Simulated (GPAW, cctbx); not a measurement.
# Bonding in Mn3RhN as X-rays see it

Question: by how much does bonding change the X-ray structure factors of Mn3RhN, how firmly does DFT give the change, and what does a routine refinement make of it?

The structure was built from the perovskite structure type, with a starting volume within about 10 % of a database entry's, and then relaxed; it need not be the stable form. All numbers below are calculated.

## 1. Find the equilibrium geometry

The density hangs on the geometry, so cell and atoms are relaxed first, with the symmetry held. The cutoff is set higher than for the density because stress converges slowly with plane waves.

Settings: GPAW 26.7.0, PBE, 900 eV, 5×5×5 k-points, Fermi–Dirac width 0.1 eV, spin-polarised, BFGS to 0.03 eV/Å.

```text
cell
1.0
     3.773466971    0.000000000    0.000000000
     0.000000000    3.773466971    0.000000000
     0.000000000    0.000000000    3.773466971
N Rh Mn
1 1 3
Direct
0.000000000 0.000000000 0.000000000
0.500000000 0.500000000 0.500000000
0.000000000 0.500000000 0.500000000
0.500000000 0.000000000 0.500000000
0.500000000 0.500000000 0.000000000
```

```console
$ OMP_NUM_THREADS=1 mpirun -n 4 gpaw python run.py > gpaw.log
```

```text
BFGS:    0      -22.581970        9.389748
BFGS:    1      -25.964709        7.483258
BFGS:    2      -28.940289        5.778539
BFGS:    3      -31.204665        4.324994
...
BFGS:    7      -35.278707        0.783158
BFGS:    8      -35.487695        0.139986
BFGS:    9      -35.495178        0.005265
cell  4.8131 4.8131 4.8131  90.00 90.00 90.00
volume 111.503 A^3, largest force 0.000 eV/A, largest stress 0.04 GPa
```

The cell moved far, while the k-mesh and basis were chosen for the start, so the final shape may be somewhat biased.

After 9 steps the volume has changed by +107.5 % and the energy by -12.913 eV; the largest stress left is 0.04 GPa. It took 4.2 min on 4 cores of Intel(R) Xeon(R) Platinum 8559C (Emerald Rapids) (shared host), peak memory 1.7 GiB.

Relaxed structure: Pm-3m (no. 221), a = 4.8131 Å, b = 4.8131 Å, c = 4.8131 Å, α = 90.00°, β = 90.00°, γ = 90.00°.

| atom | mult. | x | y | z |
| --- | --- | --- | --- | --- |
| Rh1 | 1 | 1/2 | 1/2 | 1/2 |
| Mn1 | 3 | 0 | 1/2 | 1/2 |
| N1 | 1 | 0 | 0 | 0 |

## 2. The all-electron density

X-rays see the whole electron density, so the PAW density is rebuilt with its core regions. Subtracting spherical free atoms from the same code cancels the cores and leaves the deformation density Δρ, the part due to bonding.

Settings: PBE, 550 eV, 5×5×5 k-points, Fermi–Dirac width 0.1 eV, spin-polarised; primitive cell of 5 atoms.

```console
$ OMP_NUM_THREADS=1 mpirun -n 4 gpaw python run.py > gpaw.log
```

```text
|iter:   1|       0s |  -35.163095 | +0.23 |       | +12.0166|
|iter:   2|       1s |  -34.830612 | -1.45 | -1.04 | +12.0803|
|iter:   3|       2s |  -34.792421 | -2.24 | -1.10 | +12.2671|
...
|iter:  15|      16s |  -35.140971c| -6.28 | -4.07c| +12.1781|
|iter:  16|      18s |  -35.140941c| -7.35 | -4.55c| +12.1801|
|iter:  17|      18s |  -35.140938c| -8.01c| -5.39c| +12.1804|
```

```text
grid (54, 54, 54)  electrons 127.000  moved by bonding 1.130 e
deformation density beyond 0.5 A of the nuclei: max 0.111, min -0.123 e/A^3
atom        x       y       z   Voronoi charge  moment
Rh1    0.5000  0.5000  0.5000     -0.223       0.47
Mn2    0.0000  0.5000  0.5000      0.130       4.08
Mn3    0.5000  0.0000  0.5000      0.130       4.08
Mn4    0.5000  0.5000  0.0000      0.130       4.08
N 5    0.0000  0.0000  0.0000     -0.166      -0.66
mean inner potential of superposed free atoms 14.110 V
total magnetic moment 12.180 muB
```

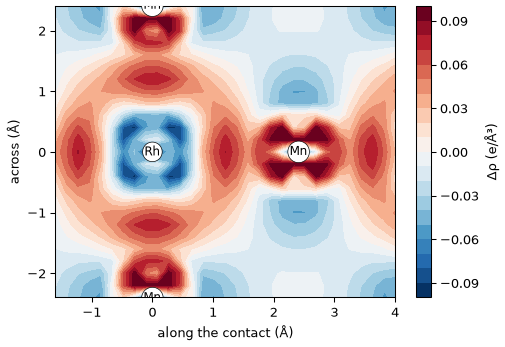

Deformation density in a plane through the shortest contact of the Rh atom at the origin; red gains electrons, blue loses them.

Rh gains most (-0.22 e) and Mn loses most (+0.13 e), which isn't the order of electronegativity: valence and coordination count too, and Voronoi cells cut space at the midplane whatever the atoms' sizes. Such charges fall far short of formal ones, since overlapping free atoms already put density on their neighbours. Along the shortest contact from the Rh atom at the map's origin, Rh–Mn at 2.41 Å, Δρ is +0.08 e/Å³ at the midpoint: a modest build-up. Point values carry grid noise of about 0.01 e/Å³. The cell's moment is 12.18 μB; the largest inside an atomic sphere is 4.08 μB. The run needed 17 iterations, 26 s.

## 3. From the density to structure factors

The Fourier components of Δρ, added to those of the free atoms, give the static X-ray structure factors; the Mott–Bethe relation turns them into the Fourier components V of the potential that fast electrons feel.

```text
static structure factors of the conventional cell: F in electrons, V (Mott-Bethe) in volts
   h  k  l      d  |F| table  |F| free   |F| DFT   change   |V| free  |V| DFT  change %
   0  1  0  4.8131    57.966    58.020    58.195    0.175     4.743    4.576     -3.5
   0  1  1  3.4034    23.763    23.701    23.991    0.291     1.571    1.433     -8.8
   1  1  1  2.7788    26.735    26.586    26.903    0.317     3.306    3.205     -3.0
   0  2  0  2.4066    96.338    96.002    96.012    0.010     7.380    7.377     -0.0
   0  2  1  2.1525    48.115    47.982    47.808   -0.174     2.860    2.894      1.2
   1  2  1  1.9649    19.561    19.616    19.219   -0.397     1.172    1.235      5.4
   0  2  2  1.7017    82.238    82.012    82.097    0.086     5.355    5.345     -0.2
   1  2  2  1.6044    42.468    42.405    42.340   -0.065     2.179    2.186      0.3
   0  3  0  1.6044    42.468    42.405    42.603    0.197     2.179    2.158     -1.0
   0  3  1  1.5220    17.309    17.368    17.316   -0.052     0.917    0.922      0.5
   1  3  1  1.4512    17.687    17.560    17.742    0.182     1.683    1.667     -0.9
   2  2  2  1.3894    72.861    72.800    72.891    0.091     4.301    4.294     -0.2
   0  3  2  1.3349    38.471    38.474    38.540    0.066     1.797    1.792     -0.3
   1  3  2  1.2864    15.943    16.002    15.942   -0.060     0.748    0.752      0.5
```

The largest X-ray change is -0.40 e on 121, 2.0 % of |F|. For electrons V goes as (Z − F)/g², so a change of F counts against Z − F, which is small at low angle and wherever the atoms' terms cancel: |V| of 011 moves by -8.8 % (1.57 to 1.43 V) against +1.2 % in |F|. The tabulated Hartree–Fock atoms differ from the free DFT atoms by up to 0.34 e, so the choice of reference atom matters too.

## 4. The functional ladder

The same geometry is run with other functionals, to see whether the bonding signal is larger than the spread between approximations. Free atoms are LDA for LDA and PBE otherwise. Any other changed setting is in the row's label.

| run | ΔF 121 (e) | ΔF 111 (e) | ΔF 011 (e) | q(Rh) (e) | moved (e) | time |
| --- | --- | --- | --- | --- | --- | --- |
| PBE | -0.397 | +0.317 | +0.291 | -0.223 | 1.130 | 26 s |
| LDA | -0.405 | +0.297 | +0.267 | -0.200 | 1.098 | 26 s |
| revPBE | -0.394 | +0.325 | +0.305 | -0.238 | 1.156 | 27 s |

At the base's settings ΔF(121) spans -0.405 to -0.394 e, a spread of 3 % of the PBE value; over the three listed reflections the spread is at most 13 %, so sign and size hold across the functionals. Times are from shared hosts.

## 5. Refining ordinary atoms against data with bonding

Routine crystallography fits spherical atoms. To see the bias, intensities are simulated from tabulated atoms plus the DFT change ΔF, so that bonding alone can misfit (7152 reflections of the full sphere, merged to the counts below, to 0.4 Å, 1 % proportional noise plus counting noise, assumed isotropic U as listed, Δρ smeared by the mean U) and refined with cctbx over different ranges.

```csv
range,data,R1,GooF,U Rh1 (true 0.0078),U Mn1 (true 0.0096),U N1 (true 0.0137),largest shift (Å),"Δρ max, min (e/Å³)"
all data,225,0.0033,1.24,0.0078,0.0096,0.0138,0.0000,"0.16, -0.17"
"low resolution, d > 0.84",34,0.0031,2.06,0.0077,0.0095,0.0135,0.0000,"0.07, -0.06"
"high order, d < 0.75",177,0.0037,1.03,0.0078,0.0096,0.0138,0.0000,"0.09, -0.12"
"occupancies free, d > 0.7",54,0.0025,1.59,0.0077,0.0098,0.0145,0.0000,"0.11, -0.08"
```

With all data GooF is 1.24, diluted by the many high-angle data; the misfit shows at low resolution; the top residual peak, near noise level, lies 1.16 Å from Rh and 1.24 Å from Mn, between them. No U is off by more than 3 s.u. at low resolution. Symmetry fixes every coordinate, so the shifts are zero by construction. With Rh1 held at 1 and the scale free, the other occupancies refine to Mn1 1.006(0.002) and N1 1.016(0.011), on sites that are all full: they absorb part of the misfit, and only ratios to the fixed site mean anything.

## 6. Answer

Bonding moves 1.13 e in the primitive cell of Mn3RhN and changes the structure factors of the conventional cell in the table above by at most 0.40 e (121, 2.0 %). The shortest bond, Rh–Mn, has Δρ = +0.08 e/Å³ at its midpoint. At the base's settings ΔF(121) spans -0.405 to -0.394 e, a spread of 3 % of the PBE value; over the three listed reflections the spread is at most 13 %, so sign and size hold across the functionals. With all data GooF is 1.24, diluted by the many high-angle data. Limits: static density, frozen cores, no spin–orbit coupling; a ferromagnetic start is the only order tried, and the real ground state may be antiferromagnetic or insulating; no Hubbard U on Mn.

[Outputs are excerpts: Python notices, other lines and further rows are left out; steps that failed or that the build refused (PBEsol, TPSS) are not shown.]

[Logs are printed without paths, hosts, clocks, repeated set-up lines and the standing remarks that a program may print on its own settings, such as how far it seeks lower states.]
